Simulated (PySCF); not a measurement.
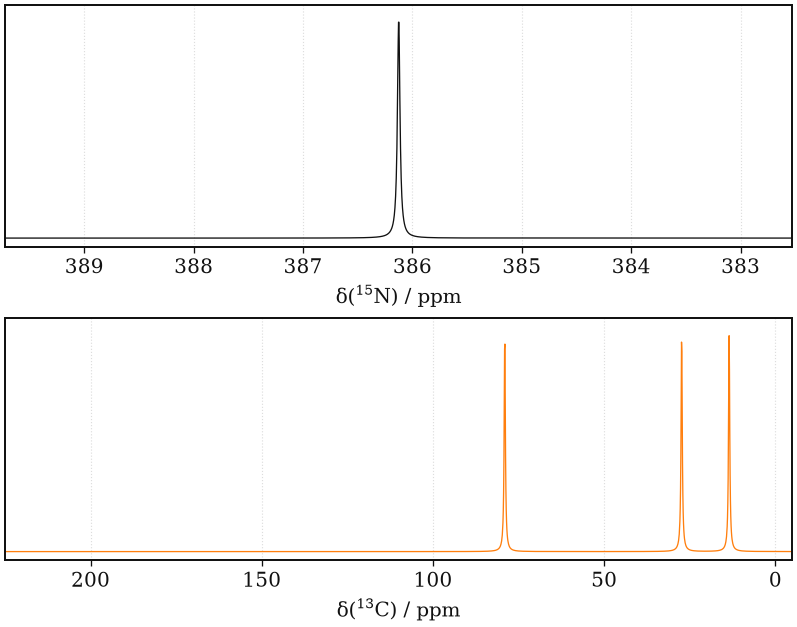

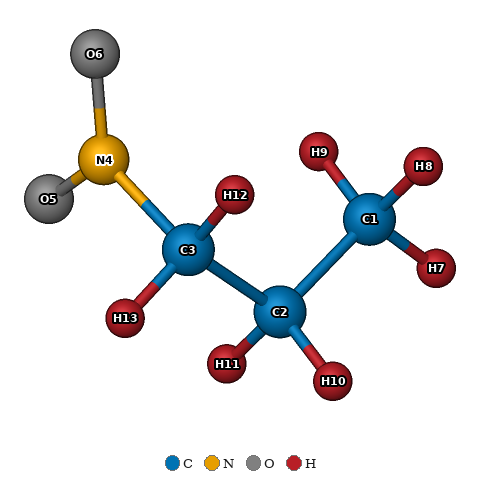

Spectrum and numbered structure of C₃H₇NO₂, SMILES CCC[N+](=O)[O-]. GIAO shifts, KT3/pcSseg-2 in PySCF 2.14.0, at a PBE0-D3(BJ)/def2-TZVP geometry (no frequency check), against NH₃ for ¹⁵N and TMS for ¹³C computed at the same level (¹⁵N: a single molecule, while the usual scales start at liquid NH₃ or nitromethane; multiply bonded nitrogen can come out tens of ppm too deshielded). Gas phase, fully decoupled, line heights follow the number of nuclei, widths are arbitrary (no quadrupolar broadening); values of one conformer, averaged over nuclei that symmetry, rotation about single bonds or inversion at nitrogen exchange, these motions taken as fast; other conformers aren't averaged in.

Where does the ¹⁵N line lie?

At 386.1 ppm (N4).

Assign the ¹³C signals to the numbered atoms.

| δ (ppm) | nuclei | atoms |
| --- | --- | --- |
| 79.0 | 1 | C3 |
| 27.4 | 1 | C2 |
| 13.5 | 1 | C1 |

Cost: the KT3/pcSseg-2 NMR shielding run behind this (13 atoms in its input) needed 59 s (wall time) on one thread of Arm Neoverse V1, with a peak memory of 1.1 GiB. The host was shared, so the time is rough.
